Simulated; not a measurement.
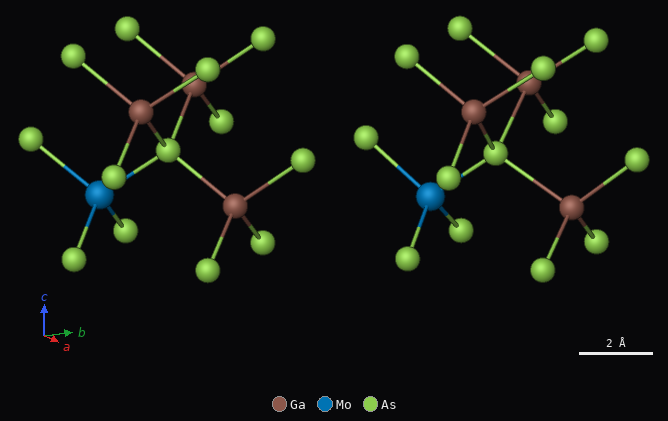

Two geometries of a defect cell of composition Ga₃₁MoAs₃₂ (cell charge +3), drawn at one scale. One is the start of a relaxation, the other its converged end. A ball-and-stick model of the atoms within 4.2 Å of the atom that moves most (axes of the cell of the calculation (origin shifted)), seen slightly off an axis.

Method: DFT, PBEsol, PAW, plane waves. Settings: plane-wave cutoff 420 eV; k-point mesh 1 × 1 × 1; mesh shifted by (0.25, 0.25, 0.25); collinear spin; atoms relaxed in a fixed cell; force threshold 0.03 eV/Å; at most 80 steps.

Which geometry has the lower energy?

Answer. The right one is the relaxed one. The atoms of the start lie slightly off their symmetric places, so part of the fall in energy undoes that. The largest move is that of an As atom, 0.22 Å along [−3 −3 −2]. By element the largest moves are As 0.22 Å, Ga 0.13 Å, Mo 0.10 Å. The cell doesn't change. Some distances before and after: As–Ga 2.421 → 2.613 Å, As–Ga 2.480 → 2.614 Å, As–Mo 2.466 → 2.351 Å, As–Ga 2.493 → 2.431 Å. Bond angles that change, for instance: Ga–As–Ga 110.6° → 104.9°, As–Ga–As 111.1° → 105.4°, Ga–As–Ga 110.2° → 104.8°. After 5 geometry steps the energy has fallen by 0.691 eV per cell of the calculation. The largest force component goes from 0.85 to 0.012 eV/Å. The program noted that the starting moments weren't kept.

Limits of the set-up: the cell is charged, on a uniform background, and energies carry no finite-size correction.

The PBEsol relaxation behind this (64 atoms in its input) needed 13 s on one NVIDIA GB200 GPU, with 8 threads of Arm Neoverse V2. The command was `dft run in.yaml --threads 8 --pin off --max-ram 118750MiB --runs-dir r --events-out ev --progress --plain --backend cuda --devices 0, --max-vram 170GiB`. The host was shared with other jobs. The program was a development build.
